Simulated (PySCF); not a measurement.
# Run report: C$_{7}$H$_{4}$N$_{2}$, NMR shielding calculation

- system: C$_{7}$H$_{4}$N$_{2}$
- method: GIAO WP04/def2-SVP NMR shielding, non-relativistic, gas phase (PySCF 2.14.0)

The geometry comes from this level: GFN2-xTB. It belongs to a series of runs on one base structure; here: WP04/def2-SVP; guess vsap; damp 0.1. Figures and captions count atoms from 1; the log counts them from 0 in places.

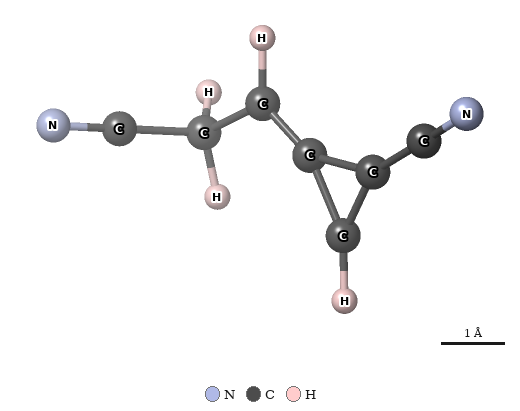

*The structure (ball-and-stick view, seen at a tilt).*

Bond lengths as drawn: C–C 1.31 to 1.51 Å, C–H 1.06 to 1.09 Å and C–N 1.14 to 1.15 Å.

## Input file
```
{"job": {"kind": "nmr", "xc": "WP04", "basis": "def2-SVP", "pop": true, "scf": {"guess": "vsap", "damp": 0.1}}, "charge": 0, "multiplicity": 1}
N     -3.357890     1.067106     1.019736
C     -2.670109     0.262800     0.588411
C     -1.771720    -0.724916     0.038733
C     -0.574166    -0.030760    -0.564704
C      0.603153    -0.032699     0.013094
C      1.540553    -0.404880     1.031000
C      2.024357     0.352831     0.042892
C      3.060441     1.022585    -0.560531
N      3.916556     1.586039    -1.082425
H     -2.308354    -1.295769    -0.725048
H     -1.466016    -1.401146     0.841284
H     -0.741626     0.514839    -1.481084
H      1.740433    -0.915544     1.942322
```

The first line tells a small driver script what to run in PySCF; the rest is the geometry in Å.

Run on 1 CPU thread, shared host.

Run as:
```bash
OMP_NUM_THREADS=1 python <driver script> task.json out
```

## Output
```
damping 0.10 in the first 6 cycles
final grid: 121928 points
cycle   1  E = -383.6406338084  dE =  2.606e+00  |g| = 3.136e+00  |ddm| = 5.124e+00
cycle   2  E = -343.7600313044  dE =  3.988e+01  |g| = 1.033e+01  |ddm| = 3.835e+01
cycle   3  E = -193.0340235497  dE =  1.507e+02  |g| = 1.630e+01  |ddm| = 7.310e+01
cycle   4  E = -164.2619176137  dE =  2.877e+01  |g| = 1.615e+01  |ddm| = 9.005e+01
cycle   5  E = -66.9890446732  dE =  9.727e+01  |g| = 1.642e+01  |ddm| = 1.231e+02
cycle   6  E = -36.9797897188  dE =  3.001e+01  |g| = 1.662e+01  |ddm| = 1.170e+02
cycle   7  E = 26.4063790239  dE =  6.339e+01  |g| = 1.832e+01  |ddm| = 9.807e+01
cycle   8  E = -255.6895012026  dE = -2.821e+02  |g| = 1.378e+01  |ddm| = 1.288e+02
cycle   9  E = -303.0110188849  dE = -4.732e+01  |g| = 1.018e+01  |ddm| = 1.435e+02
cycle  10  E = -344.9398675449  dE = -4.193e+01  |g| = 7.245e+00  |ddm| = 3.091e+01
cycle  11  E = -353.0987021210  dE = -8.159e+00  |g| = 7.768e+00  |ddm| = 2.936e+01
cycle  12  E = -385.5556025820  dE = -3.246e+01  |g| = 2.282e+00  |ddm| = 2.579e+01
cycle  13  E = -373.0844355679  dE =  1.247e+01  |g| = 5.264e+00  |ddm| = 1.156e+01
cycle  14  E = -386.2559993758  dE = -1.317e+01  |g| = 1.694e+00  |ddm| = 1.093e+01
cycle  15  E = -380.6926326399  dE =  5.563e+00  |g| = 3.695e+00  |ddm| = 3.864e+00
cycle  16  E = -386.5707396178  dE = -5.878e+00  |g| = 1.245e+00  |ddm| = 3.274e+00
cycle  17  E = -386.9149382939  dE = -3.442e-01  |g| = 5.174e-01  |ddm| = 1.262e+00
cycle  18  E = -386.9550130581  dE = -4.007e-02  |g| = 3.926e-01  |ddm| = 9.125e-01
cycle  19  E = -386.9965233529  dE = -4.151e-02  |g| = 1.178e-01  |ddm| = 5.870e-01
cycle  20  E = -386.9996747032  dE = -3.151e-03  |g| = 4.272e-02  |ddm| = 1.990e-01
cycle  21  E = -386.9999305161  dE = -2.558e-04  |g| = 3.078e-02  |ddm| = 6.085e-02
cycle  22  E = -387.0001470786  dE = -2.166e-04  |g| = 6.500e-03  |ddm| = 2.879e-02
cycle  23  E = -387.0001543892  dE = -7.311e-06  |g| = 3.205e-03  |ddm| = 8.535e-03
cycle  24  E = -387.0001570299  dE = -2.641e-06  |g| = 3.836e-04  |ddm| = 3.606e-03
cycle  25  E = -387.0001570479  dE = -1.801e-08  |g| = 3.118e-04  |ddm| = 9.809e-04
cycle  26  E = -387.0001570703  dE = -2.242e-08  |g| = 1.255e-04  |ddm| = 3.801e-04
cycle  27  E = -387.0001570745  dE = -4.261e-09  |g| = 1.985e-05  |ddm| = 1.488e-04
cycle  28  E = -387.0001570746  dE = -9.322e-11  |g| = 6.821e-06  |ddm| = 2.694e-05
converged SCF energy = -387.0001570746

GIAO shielding tensors (ppm)
atom      isotropic    diamagn.    paramagn.     s11        s22        s33       span
  0 N        0.965     327.636    -326.672   -155.860   -138.603    297.358    453.218
  1 C       82.946     273.668    -190.722    -23.266    -19.075    291.179    314.445
  2 C      168.217     257.860     -89.643    156.788    168.410    179.453     22.665
  3 C      110.190     273.796    -163.606     46.561    113.985    170.026    123.466
  4 C       73.097     243.394    -170.298    -18.441     46.405    191.326    209.767
  5 C       50.839     257.555    -206.716    -53.938     18.576    187.880    241.818
  6 C       70.062     247.222    -177.160    -25.193     43.816    191.562    216.755
  7 C       90.476     287.823    -197.347    -12.438     -4.554    288.418    300.856
  8 N      -66.829     319.737    -386.567   -192.539   -179.292    171.343    363.882
  9 H       29.363      25.882       3.481     25.301     28.029     34.760      9.459
 10 H       29.362      32.489      -3.126     25.643     28.719     33.726      8.083
 11 H       27.766      38.056     -10.290     23.938     29.139     30.223      6.285
 12 H       24.100      34.081      -9.981     22.099     24.922     25.277      3.178
```

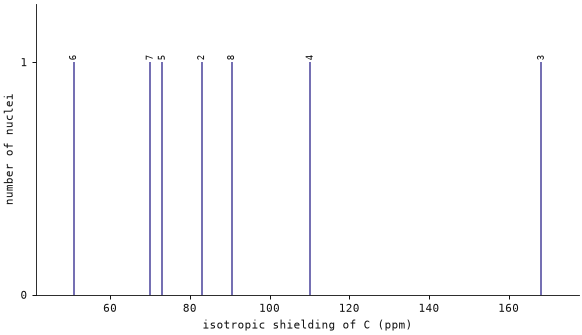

*Isotropic shieldings of the carbon nuclei in this fixed geometry, labelled by atom number; shielding grows to the right, so chemical shift grows to the left.*

The least shielded is C6 (50.8 ppm), the most shielded C3 (168.2 ppm).

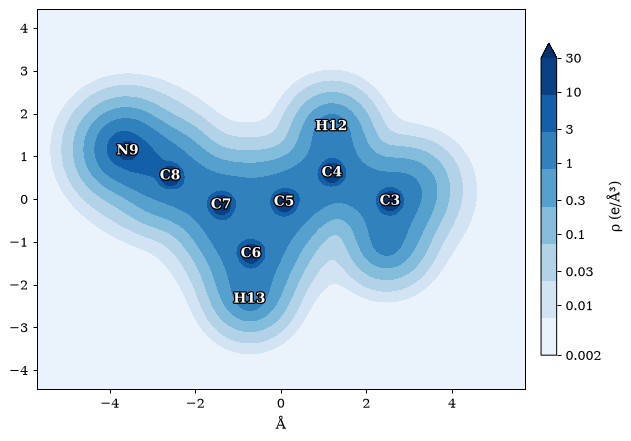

*Total electron density on the plane of atoms C4, C5 and C7.*

The section cuts through C, N and H sites. C–C (1.31 Å): ρ is about 2.3 e/Å³ halfway. C–H (1.06 Å): ρ at the midpoint is about 2.1 e/Å³. C–C (1.37 Å): ρ at the midpoint is about 2.1 e/Å³. C–C (1.43 Å): ρ at the midpoint is about 1.8 e/Å³.

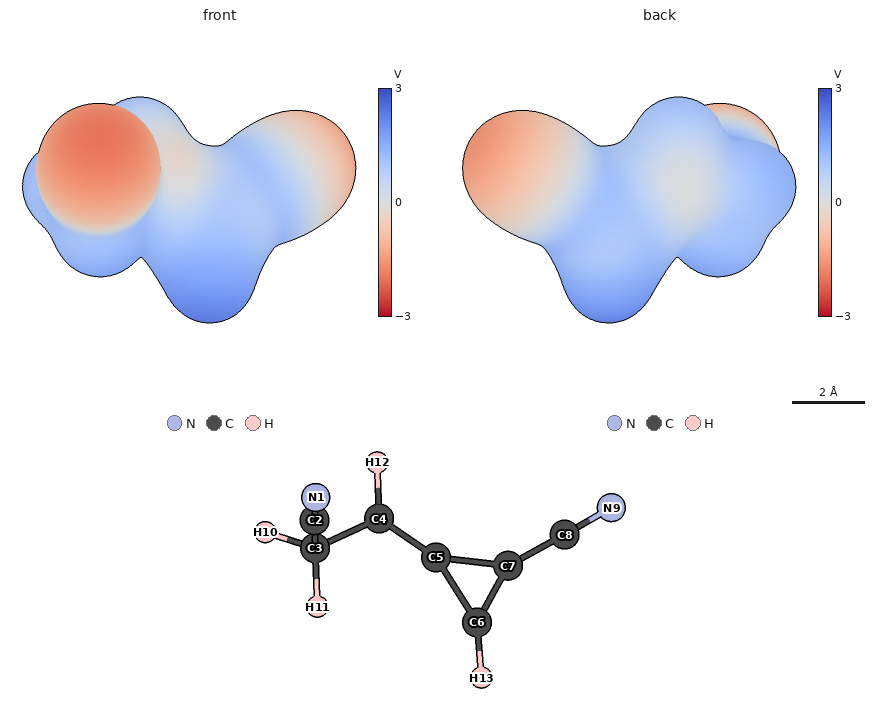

*The electrostatic potential painted on the density surface at 0.002 e/bohr³, seen at a tilt and from behind; red is negative and blue positive. The bare structure is drawn below in the same view.*

A positive charge is drawn to the negative regions and a negative charge to the positive ones.

## Key numbers

```json
{"quantity": "outcome", "value": "converged"}
{"quantity": "total energy", "value": "−387.000157 hartree"}
{"quantity": "HOMO", "value": "−8.28 eV"}
{"quantity": "LUMO", "value": "−4.82 eV"}
{"quantity": "dipole moment", "value": "4.47 D"}
{"quantity": "isotropic shielding, N", "value": "−66.8 to 1.0 ppm"}
{"quantity": "isotropic shielding, C", "value": "50.8 to 168.2 ppm"}
{"quantity": "isotropic shielding, H", "value": "24.1 to 29.4 ppm"}
{"quantity": "wall time", "value": "52 s"}
{"quantity": "peak memory", "value": "0.73 GiB"}
```

## Remarks

Settings chosen away from the usual ones: WP04/def2-SVP; guess vsap; damp 0.1.

Hardware used: one thread of Intel Xeon Platinum 8375C. The machine was shared with other jobs.
